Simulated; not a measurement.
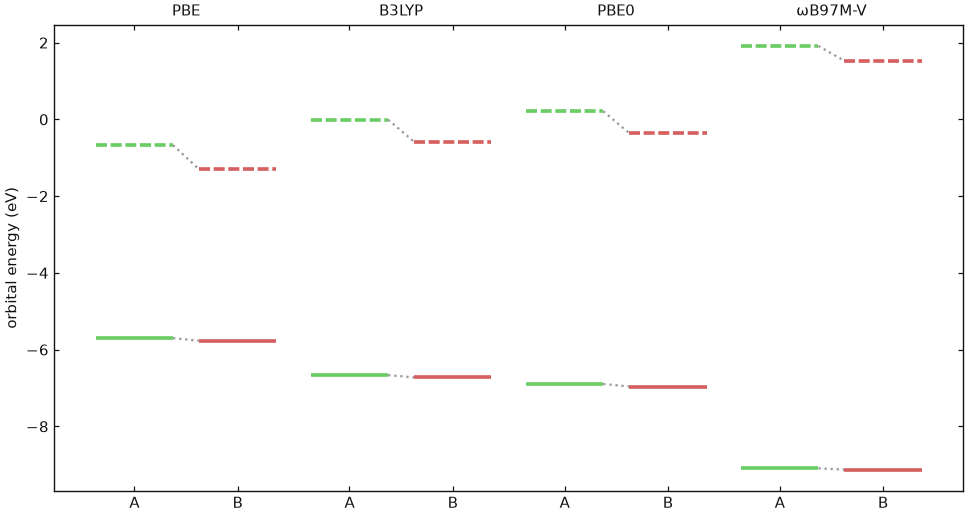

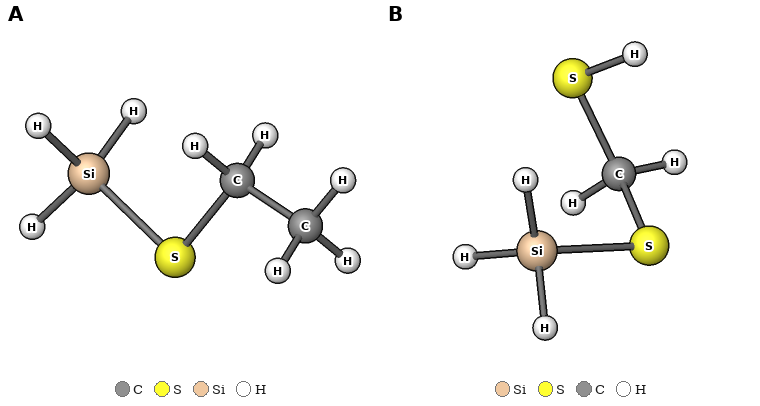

One change: A, C₂H₈SSi (SMILES CCS[SiH3]), becomes B, CH₆S₂Si (SMILES [SiH3]SCS). CH₃ on C is replaced by SH. HOMO (solid) and LUMO (dashed) computed in def2-TZVPP at PBE0-D4/def2-TZVP geometries, both minima by their frequencies, gas phase. Empty levels above zero depend strongly on the basis.

What does the change do to HOMO and LUMO?

Answer. PBE: the HOMO falls by 0.07 eV, the LUMO falls by 0.63 eV, and the separation goes from 5.03 to 4.47 eV. B3LYP: the HOMO falls by 0.06 eV, the LUMO falls by 0.57 eV, and the separation goes from 6.66 to 6.14 eV. PBE0: the HOMO falls by 0.07 eV, the LUMO falls by 0.57 eV, and the separation goes from 7.11 to 6.60 eV. ωB97M-V: the HOMO falls by 0.03 eV, the LUMO falls by 0.39 eV, and the separation goes from 11.01 to 10.66 eV.

Do the functionals agree on the effect?

Answer. They agree on the direction for both levels; the HOMO shift lies between −0.07 and −0.03 eV and the LUMO shift between −0.63 and −0.39 eV, while the separations themselves differ by up to 6.2 eV between functionals.

Caveats: one conformer of each flexible molecule.
